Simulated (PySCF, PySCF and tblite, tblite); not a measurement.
# C2H9AsSi: a path driven as pyramidal inversion, and NMR exchange

Aim: the barrier and rate of pyramidal inversion in C2H9AsSi (`C[As](C)[SiH3]`), and what it does to NMR lines.

Programs: PySCF 2.14.0 with density-fitted response routines of our own, and tblite 0.8.0. All values are computed, except where a source is named. Atoms count from 0 throughout.

### 1 The starting structure

13 atoms, charge 0, multiplicity 1; geometry from: force field or distance geometry start.

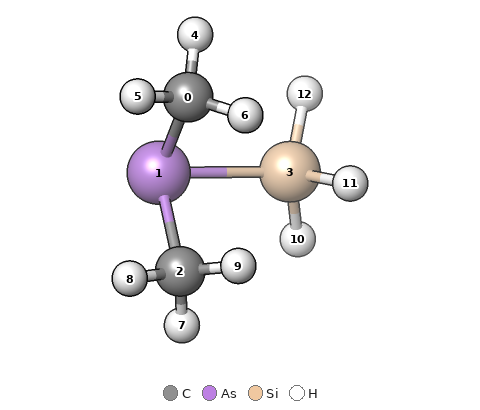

The starting geometry (carbon grey, arsenic purple, silicon light orange, hydrogen white), atoms numbered.

### 2 GFN2-xTB relaxation, start minimum

The job: settings as JSON, then the geometry in Å.

```
{"job": {"xc": "GFN2-xTB", "basis": "xTB", "kind": "relax"}, "charge": 0, "multiplicity": 1}
C     -1.063300     1.279800     0.429100
As    -0.642400     0.017600    -1.027700
C     -0.703000    -1.567400     0.170700
Si     1.657800     0.286700    -0.766500
H     -0.874000     2.315300     0.089300
H     -2.151200     1.186300     0.686900
H     -0.459400     1.080800     1.329000
H     -0.265900    -2.432200    -0.352500
H     -1.765700    -1.787600     0.416500
H     -0.153700    -1.381500     1.110300
H      2.355500    -0.781800    -1.501100
H      2.007400     0.189100     0.668700
H      2.053400     1.595500    -1.270300
```

Run with:

```sh
$ OMP_NUM_THREADS=1 python ens_run.py task.json out
```

The driver reads the study from task.json and runs its stages one after another.

The program printed:

```text
step      E/eV     max force
  0    -352.49257    0.890
  1    -352.52808    0.377
  2    -352.54373    0.205
  3    -352.54716    0.165
  4    -352.55223    0.151
  5    -352.55502    0.211
  6    -352.56115    0.277
  7    -352.56477    0.198
  8    -352.56678    0.107
  9    -352.56781    0.142
 10    -352.56895    0.132
 11    -352.57008    0.095
 12    -352.57106    0.081
 13    -352.57197    0.121
 14    -352.57308    0.150
 15    -352.57436    0.128
 16    -352.57536    0.069
 17    -352.57588    0.050
 18    -352.57621    0.054
 19    -352.57657    0.065
 20    -352.57697    0.056
 21    -352.57730    0.044
 22    -352.57754    0.049
 23    -352.57776    0.053
 24    -352.57795    0.045
 25    -352.57808    0.029
 26    -352.57815    0.024
 27    -352.57820    0.020
 28    -352.57826    0.021
 29    -352.57832    0.020
 30    -352.57837    0.017
 31    -352.57841    0.013
 32    -352.57844    0.016
 33    -352.57846    0.020
 34    -352.57848    0.014
 35    -352.57849    0.009
 36    -352.57850    0.008
 37    -352.57851    0.013
 38    -352.57853    0.017
 39    -352.57854    0.014
 40    -352.57854    0.008
 41    -352.57855    0.010
 42    -352.57857    0.013
 43    -352.57859    0.019
 44    -352.57861    0.019
 45    -352.57862    0.010
 46    -352.57862    0.003
 47    -352.57863    0.004
 48    -352.57863    0.005
 49    -352.57863    0.005
 50    -352.57863    0.003
 51    -352.57864    0.002
```

Relaxing gained 0.086 eV and moved the atoms by 0.08 Å on average (rms).

### 3 Relaxed scan, inversion

The job: settings as JSON, then the geometry in Å.

```
{"job": {"xc": "GFN2-xTB", "basis": "xTB", "coordinate": [["t", [3, 0, 2, 1], 0.3333333333333333], ["t", [0, 2, 3, 1], 0.3333333333333333], ["t", [2, 3, 0, 1], 0.3333333333333333]], "kind": "drive"}, "charge": 0, "multiplicity": 1}
C     -1.108068     1.312500     0.445845
As    -0.613429     0.010225    -0.957759
C     -0.736969    -1.604501     0.177343
Si     1.692367     0.286758    -0.777209
H     -0.920076     2.329552     0.102920
H     -2.171272     1.227651     0.674831
H     -0.544730     1.144659     1.363377
H     -0.308497    -2.464002    -0.337395
H     -1.782454    -1.830271     0.391921
H     -0.213500    -1.469214     1.123429
H      2.409890    -0.750251    -1.528664
H      2.180503     0.217355     0.610293
H      2.111847     1.590026    -1.306659
```

The program printed:

```text
point  coordinate     E/eV
  0    -41.300     -352.42768
  1    -30.600     -352.01668
  2    -18.600     -351.46441
  3     -4.700     -350.86102
  4     19.300     -351.40508
  5     30.900     -351.99128
  6     41.300     -352.40606
  7     49.600     -352.55130
```

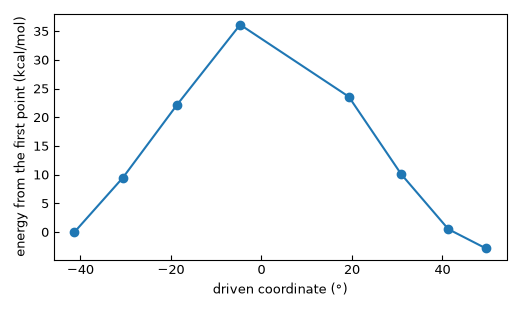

Energy along the scan.

### 4 Nudged elastic band, leg 1

The job, as its differences from that of step 3:

```diff
@@ -1,2 +1,2 @@
-{"job": {"xc": "GFN2-xTB", "basis": "xTB", "coordinate": [["t", [3, 0, 2, 1], 0.3333333333333333], ["t", [0, 2, 3, 1], 0.3333333333333333], ["t", [2, 3, 0, 1], 0.3333333333333333]], "kind": "drive"}, "charge": 0, "multiplicity": 1}
+{"job": {"xc": "GFN2-xTB", "basis": "xTB", "kind": "neb"}, "charge": 0, "multiplicity": 1}
 C     -1.108068     1.312500     0.445845
```

The program printed:

```text
image   E - E0 / eV
  0       0.0000
  1      14.0775
  2      11.4984
  3       0.3139
  4       0.0335
  5       0.0137
  6       0.0000
```

The run did not converge, so its numbers are no properties of the molecule.

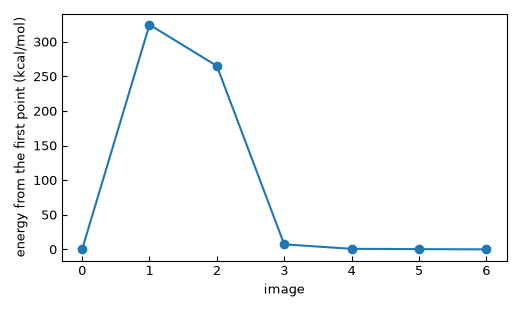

Energy along the band.

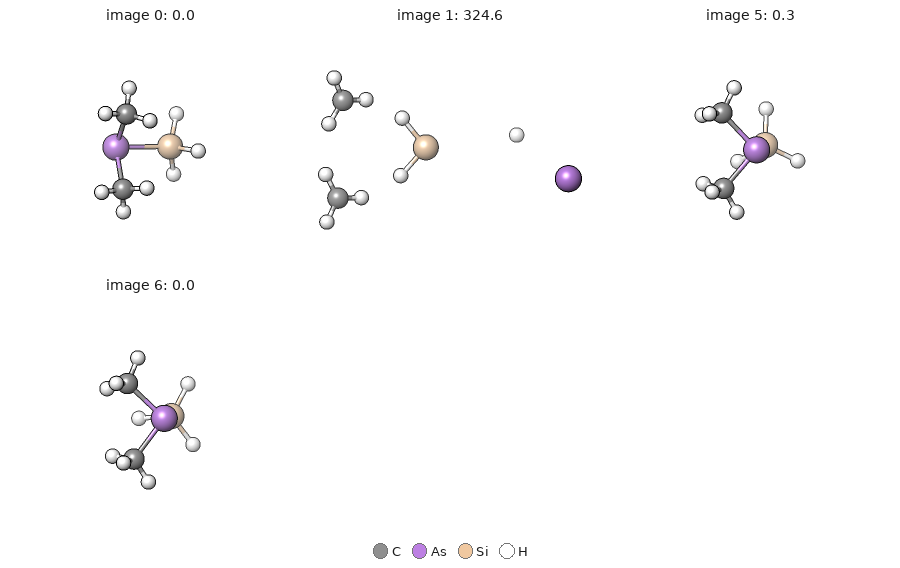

Images along the band, with energies in kcal/mol.

### 5 Saddle search, leg 1

The job: settings as JSON, then the geometry in Å.

```
{"job": {"xc": "GFN2-xTB", "basis": "xTB", "kind": "saddle"}, "charge": 0, "multiplicity": 1}
C     -1.250251     1.408335     0.584588
As    -0.021030     0.001067    -0.042307
C     -0.846471    -1.757773     0.289381
Si     2.088211     0.336983    -0.756585
H     -0.996311     2.324557     0.053530
H     -2.258396     1.102421     0.306965
H     -1.232665     1.612360     1.658401
H     -0.384871    -2.469486    -0.393497
H     -1.905097    -1.666990     0.048554
H     -0.754282    -2.143726     1.308030
H      2.269263    -0.794403    -1.673147
H      3.333920     0.416533     0.053543
H      1.957981     1.630122    -1.437457
```

The program printed:

```text
step      E/eV     max force
  0    -350.86102   1.9916
  1    -350.70344   0.8333
  2    -350.70773   0.6425
  3    -350.69707   0.1175
  4    -350.69820   0.0356
  5    -350.69894   0.1975
  6    -350.70016   0.0220
  7    -350.70162   0.0706
  8    -350.70109   0.0154
  9    -350.70212   0.0269
 10    -350.70327   0.0289
 11    -350.70433   0.0215
 12    -350.70535   0.0486
 13    -350.70486   0.0115
 14    -350.70537   0.0177
 15    -350.70590   0.0151
 16    -350.70649   0.0152
 17    -350.70693   0.0302
 18    -350.70735   0.0250
 19    -350.70772   0.0369
 20    -350.70797   0.0657
 21    -350.70858   0.0142
 22    -350.70901   0.0471
 23    -350.70883   0.0068
 24    -350.70912   0.0156
 25    -350.70940   0.0185
 26    -350.70967   0.0107
 27    -350.70992   0.0270
 28    -350.70980   0.0045
 29    -350.70995   0.0087
 30    -350.71008   0.0109
 31    -350.71019   0.0058
 32    -350.71025   0.0166
 33    -350.71028   0.0030
lowest wavenumbers (cm-1): -414.2 57.8 88.7 105.3 121.5 158.1
```

Point group Cs; 1 imaginary mode, 414i cm⁻¹, carried by As1, C0, Si3, C2. Steps downhill from it reached both ends.

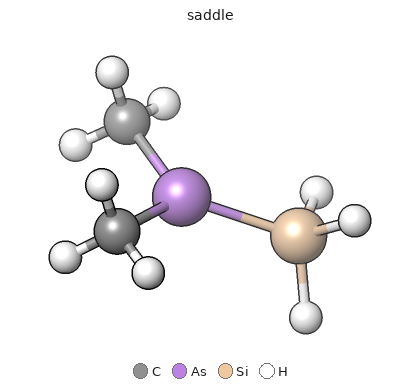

The saddle point.

### 6 DFT refinement, start: PBE0-D3(BJ)/def2-SVP

The job: settings as JSON, then the geometry in Å.

```
{"job": {"xc": "PBE0", "basis": "def2-SVP", "kind": "refine"}, "charge": 0, "multiplicity": 1}
C     -1.108068     1.312500     0.445845
As    -0.613429     0.010225    -0.957759
C     -0.736969    -1.604501     0.177343
Si     1.692367     0.286758    -0.777209
H     -0.920076     2.329552     0.102920
H     -2.171272     1.227651     0.674831
H     -0.544730     1.144659     1.363377
H     -0.308497    -2.464002    -0.337395
H     -1.782454    -1.830271     0.391921
H     -0.213500    -1.469214     1.123429
H      2.409890    -0.750251    -1.528664
H      2.180503     0.217355     0.610293
H      2.111847     1.590026    -1.306659
```

The program printed:

```text
step      E/eV     max force
  0    -70915.11710   0.5913
  1    -70915.16893   0.0999
  2    -70915.17040   0.0250
  3    -70915.17040   0.0122
```

It took 24 s on 1 thread of AMD EPYC 9R14, shared host; peak memory 0.6 GiB.

The energy fell by 0.053 eV, and the atoms moved 0.03 Å (root mean square).

DFT refinement, saddle of leg 1: PBE0-D3(BJ)/def2-SVP:

The job: settings as JSON, then the geometry in Å.

```
{"job": {"xc": "PBE0", "basis": "def2-SVP", "kind": "refine"}, "charge": 0, "multiplicity": 1}
C     -1.260443     1.406519     0.497065
As    -0.004757    -0.026616     0.005541
C     -0.801824    -1.773373     0.447825
Si     2.001445     0.324910    -0.914557
H     -0.797430     2.358690     0.241232
H     -2.200814     1.316244    -0.048942
H     -1.475637     1.397789     1.566726
H     -0.092099    -2.550493     0.165377
H     -1.731985    -1.937466    -0.097957
H     -1.005794    -1.860822     1.515876
H      2.191435    -0.291539    -2.244342
H      3.151786    -0.149268    -0.115480
H      2.026118     1.785425    -1.018364
```

The program printed:

```text
step      E/eV     max force
  0    -70913.70431   1.3243
  1    -70913.76766   0.1872
  2    -70913.76938   0.0638
  3    -70913.76942   0.0544
  4    -70913.76806   0.1009
  5    -70913.76967   0.0233
  6    -70913.76963   0.0305
  7    -70913.76970   0.0136
```

It took 46 s on 1 thread of AMD EPYC 9R14, shared host; peak memory 0.6 GiB.

The energy fell by 0.065 eV, and the atoms moved 0.06 Å (root mean square).

### 7 Shieldings, start: BP86/pcSseg-1

The job: settings as JSON, then the geometry in Å.

```
{"job": {"kind": "nmr", "xc": "BP86", "basis": "pcSseg-1", "pop": false}, "charge": 0, "multiplicity": 1}
C     -1.101886     1.321832     0.456489
As    -0.637271     0.010902    -0.947640
C     -0.728804    -1.613916     0.173939
Si     1.704830     0.289463    -0.767203
H     -0.921230     2.338565     0.079808
H     -2.174187     1.224476     0.681321
H     -0.526044     1.169560     1.380960
H     -0.311509    -2.465529    -0.382900
H     -1.785933    -1.829102     0.388375
H     -0.185581    -1.500044     1.123651
H      2.406399    -0.795361    -1.521468
H      2.151634     0.240071     0.663495
H      2.105192     1.609570    -1.346554
```

The program printed:

```text
coarse grid: 46352 points
cycle   1  E = -2606.9639939218  dE = -9.147e-01  |g| = 9.739e-01  |ddm| = 3.234e+00
cycle   2  E = -2606.8195378365  dE =  1.445e-01  |g| = 1.132e+00  |ddm| = 1.218e+00
cycle   3  E = -2607.0317950460  dE = -2.123e-01  |g| = 2.868e-01  |ddm| = 1.098e+00
cycle   4  E = -2607.0552063069  dE = -2.341e-02  |g| = 5.589e-02  |ddm| = 3.697e-01
cycle   5  E = -2607.0558527145  dE = -6.464e-04  |g| = 8.914e-03  |ddm| = 6.201e-02
cycle   6  E = -2607.0558672534  dE = -1.454e-05  |g| = 3.734e-03  |ddm| = 1.659e-02
cycle   7  E = -2607.0558719461  dE = -4.693e-06  |g| = 7.592e-04  |ddm| = 7.537e-03
final grid: 95768 points
cycle   8  E = -2607.0558627679  dE =  3.478e-08  |g| = 1.103e-03  |ddm| = 3.876e-03
cycle   9  E = -2607.0558619640  dE =  8.040e-07  |g| = 1.892e-03  |ddm| = 4.818e-03
cycle  10  E = -2607.0558630908  dE = -1.127e-06  |g| = 1.171e-04  |ddm| = 2.868e-03
cycle  11  E = -2607.0558630951  dE = -4.254e-09  |g| = 2.107e-05  |ddm| = 1.977e-04
cycle  12  E = -2607.0558630952  dE = -1.387e-10  |g| = 7.949e-06  |ddm| = 3.488e-05
converged SCF energy = -2607.0558630952

GIAO shielding tensors (ppm)
atom      isotropic    diamagn.    paramagn.     s11        s22        s33       span
  0 C      167.687     249.593     -81.906    153.191    166.617    183.252     30.061
  1 As    1549.875    2875.782   -1325.907   1396.050   1570.729   1682.845    286.795
  2 C      167.788     249.598     -81.810    153.141    167.004    183.219     30.078
  3 Si     394.753     880.969    -486.215    336.794    389.496    457.970    121.176
  4 H       30.334      29.755       0.579     25.330     27.109     38.562     13.232
  5 H       30.132      29.586       0.547     24.975     27.126     38.296     13.322
  6 H       30.352      31.285      -0.932     25.499     28.396     37.162     11.663
  7 H       30.334      29.753       0.581     25.324     27.109     38.569     13.244
  8 H       30.136      29.591       0.545     24.981     27.130     38.297     13.316
  9 H       30.337      31.278      -0.941     25.475     28.386     37.151     11.676
 10 H       27.230      28.911      -1.682     23.756     24.793     33.140      9.384
 11 H       27.511      29.455      -1.943     24.364     25.546     32.624      8.260
 12 H       27.218      28.887      -1.669     23.728     24.769     33.156      9.429
```

It took 14 s on 1 thread of AMD EPYC 9R14, shared host; peak memory 0.64 GiB.

This run: HOMO -5.79 eV, LUMO -0.54 eV; dipole 1.12 D.

### 8 Shieldings, saddle of leg 1: BP86/pcSseg-1

The job: settings as JSON, then the geometry in Å.

```
{"job": {"kind": "nmr", "xc": "BP86", "basis": "pcSseg-1", "pop": false}, "charge": 0, "multiplicity": 1}
C     -1.234308     1.419082     0.483867
As    -0.064922    -0.057047     0.036668
C     -0.800668    -1.799713     0.447551
Si     1.957927     0.321108    -0.891067
H     -0.711350     2.340172     0.191482
H     -2.179451     1.357594    -0.073058
H     -1.435793     1.454017     1.563330
H     -0.060843    -2.548294     0.131912
H     -1.734144    -1.974398    -0.105202
H     -0.977171    -1.912889     1.526197
H      2.145343    -0.282244    -2.249501
H      3.127454    -0.129781    -0.068850
H      1.967925     1.812394    -0.993327
```

The program printed:

```text
coarse grid: 46352 points
cycle   1  E = -2606.9260650996  dE = -7.830e-01  |g| = 9.379e-01  |ddm| = 3.304e+00
cycle   2  E = -2606.8316715001  dE =  9.439e-02  |g| = 9.971e-01  |ddm| = 1.160e+00
cycle   3  E = -2606.9842444547  dE = -1.526e-01  |g| = 2.668e-01  |ddm| = 9.450e-01
cycle   4  E = -2607.0043533510  dE = -2.011e-02  |g| = 6.322e-02  |ddm| = 3.173e-01
cycle   5  E = -2607.0051064332  dE = -7.531e-04  |g| = 1.411e-02  |ddm| = 7.701e-02
cycle   6  E = -2607.0051519816  dE = -4.555e-05  |g| = 3.696e-03  |ddm| = 2.749e-02
cycle   7  E = -2607.0051564495  dE = -4.468e-06  |g| = 8.133e-04  |ddm| = 7.815e-03
final grid: 95768 points
cycle   8  E = -2607.0051452063  dE =  1.969e-08  |g| = 1.057e-03  |ddm| = 2.939e-03
cycle   9  E = -2607.0051448375  dE =  3.688e-07  |g| = 1.565e-03  |ddm| = 3.459e-03
cycle  10  E = -2607.0051454503  dE = -6.128e-07  |g| = 1.886e-04  |ddm| = 2.100e-03
cycle  11  E = -2607.0051454597  dE = -9.421e-09  |g| = 2.470e-05  |ddm| = 2.445e-04
cycle  12  E = -2607.0051454599  dE = -1.983e-10  |g| = 5.583e-06  |ddm| = 3.202e-05
converged SCF energy = -2607.0051454599

GIAO shielding tensors (ppm)
atom      isotropic    diamagn.    paramagn.     s11        s22        s33       span
  0 C      170.675     250.330     -79.655    150.719    173.935    187.372     36.653
  1 As    1761.800    2883.428   -1121.627   1240.269   1614.637   2430.495   1190.226
  2 C      173.033     250.078     -77.045    157.147    174.998    186.954     29.807
  3 Si     408.552     880.316    -471.764    354.470    403.654    467.532    113.062
  4 H       30.407      30.547      -0.140     24.640     27.624     38.956     14.316
  5 H       29.181      29.912      -0.732     22.754     27.046     37.742     14.988
  6 H       29.159      29.891      -0.733     22.704     27.025     37.746     15.043
  7 H       30.271      30.086       0.185     24.367     27.401     39.046     14.679
  8 H       29.271      29.740      -0.470     22.889     27.136     37.788     14.899
  9 H       29.234      29.712      -0.478     22.813     27.099     37.789     14.976
 10 H       25.894      28.128      -2.234     20.595     24.351     32.736     12.140
 11 H       25.888      28.099      -2.211     20.594     24.294     32.776     12.182
 12 H       26.537      29.071      -2.534     23.383     24.758     31.470      8.087
```

It took 14 s on 1 thread of AMD EPYC 9R14, shared host; peak memory 0.64 GiB.

Key values: HOMO -4.02 eV, LUMO -1.19 eV; dipole 1.32 D.

### 9 Barriers, rates and exchange

The job: settings as JSON, then the geometry in Å.

```
{"job": {"smiles": "C[As](C)[SiH3]", "charge": 0, "mult": 1, "motion": "inversion", "what": "arsenic", "atoms": [1], "drives": [{"terms": [["t", [3, 0, 2, 1], 0.3333333333333333], ["t", [0, 2, 3, 1], 0.3333333333333333], ["t", [2, 3, 0, 1], 0.3333333333333333]], "neg": true, "n": 8}], "study": "path", "level": {"kind": "nmr", "xc": "BP86", "basis": "pcSseg-1"}, "fields": [100, 200, 270], "first": 5, "seed": 189, "refine": {"xc": "PBE0", "basis": "def2-SVP"}, "kind": "path"}, "charge": 0, "multiplicity": 1}
C     -1.108068     1.312500     0.445845
As    -0.613429     0.010225    -0.957759
C     -0.736969    -1.604501     0.177343
Si     1.692367     0.286758    -0.777209
H     -0.920076     2.329552     0.102920
H     -2.171272     1.227651     0.674831
H     -0.544730     1.144659     1.363377
H     -0.308497    -2.464002    -0.337395
H     -1.782454    -1.830271     0.391921
H     -0.213500    -1.469214     1.123429
H      2.409890    -0.750251    -1.528664
H      2.180503     0.217355     0.610293
H      2.111847     1.590026    -1.306659
```

The program printed:

```text
stationary points (kcal/mol above the start)
  n  kind          group   xTB      DFT    lowest mode
  0  minimum      Cs       0.00     0.00      76.5
  1  saddle       Cs      43.09    32.92    -414.2
  2  minimum      Cs       0.00     0.00      76.2

GFN2-xTB energies: T/K, barrier G, reaction G (kcal/mol), k forward, k back (1/s)
 150.00    42.05    -0.00   3.36e-49   3.35e-49
 200.00    42.05    -0.00   9.27e-34   9.22e-34
 250.00    42.09    -0.00   1.67e-24   1.67e-24
 298.15    42.15    -0.00   1.58e-18   1.57e-18
 350.00    42.24    -0.00   6.12e-14    6.1e-14
 400.00    42.35    -0.00   1.21e-10    1.2e-10
 500.00    42.63    -0.00   4.87e-06   4.85e-06

PBE0-D3(BJ)/def2-SVP energies: T/K, barrier G, reaction G (kcal/mol), k forward, k back (1/s)
 150.00    31.27    -0.00   1.73e-33   1.72e-33
 200.00    31.27    -0.00   5.64e-22   5.61e-22
 250.00    31.31    -0.00   4.48e-15   4.45e-15
 298.15    31.37    -0.00   1.27e-10   1.26e-10
 350.00    31.46    -0.00   3.32e-07    3.3e-07
 400.00    31.57    -0.00   9.42e-05   9.37e-05
 500.00    31.84    -0.00      0.252      0.251

BP86/pcSseg-1 + D3(BJ) energies: T/K, barrier G, reaction G (kcal/mol), k forward, k back (1/s)
 150.00    31.89    -0.00   2.16e-34   2.14e-34
 200.00    31.89    -0.00   1.18e-22   1.17e-22
 250.00    31.93    -0.00   1.28e-15   1.27e-15
 298.15    31.99    -0.00   4.43e-11   4.41e-11
 350.00    32.08    -0.00   1.36e-07   1.35e-07
 400.00    32.19    -0.00   4.31e-05   4.29e-05
 500.00    32.46    -0.00      0.135      0.134
```

Barriers by level (kcal/mol; entropies in cal/(mol K)). Zero-point and thermal terms come from xTB in every row. ΔG‡ leaves symmetry out; the rate counts equivalent paths (a factor of 2); effective ΔG‡, where given, is the barrier that would give that rate by Eyring's equation alone:

| level | ΔE‡ | with zero-point | ΔH‡ | ΔS‡ | ΔG‡ (298 K) | ΔE of reaction | k at 298 K (1/s) | effective ΔG‡ |
| --- | --- | --- | --- | --- | --- | --- | --- | --- |
| GFN2-xTB | 43.09 | 42.20 | 42.00 | -0.5 | 42.15 | 0.00 | 1.6e-18 | 41.74 |
| PBE0-D3(BJ)/def2-SVP | 32.30 | 31.42 | 31.22 | -0.5 | 31.37 | 0.00 | 1.3e-10 | 30.96 |
| BP86/pcSseg-1 + D3(BJ) | 32.92 | 32.04 | 31.84 | -0.5 | 31.99 | 0.00 | 4.4e-11 | 31.58 |

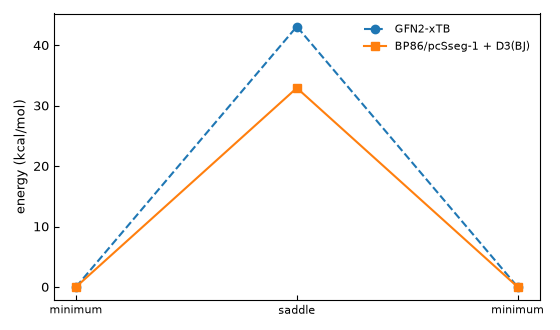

The xTB stationary points, at both levels.

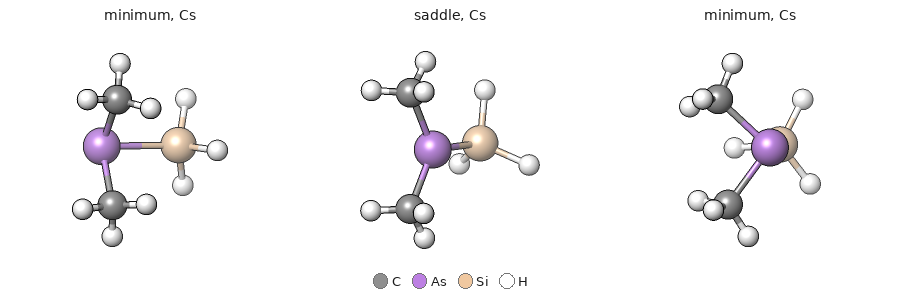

The stationary points in order.

### 10 Results

| quantity | value |
| --- | --- |
| barrier (BP86/pcSseg-1 + D3(BJ)) | ΔE‡ 32.9, ΔG‡(298 K) 32.0 kcal/mol |
| barrier (GFN2-xTB) | ΔE‡ 43.1 kcal/mol |
| rate at 298 K | 4.4e-11 s⁻¹ |
| end of the path | the start, renumbered or mirrored |
| stages that failed or stayed incomplete | 1 |

In words: DFT puts the top 32.9 kcal/mol above the start (xTB: 43.1); the rate from the DFT barrier is 4.4e-11 s⁻¹ at 298 K. An error of 1.4 kcal/mol changes that rate tenfold. No two sites that the motion interchanges differ enough in shielding to show exchange.
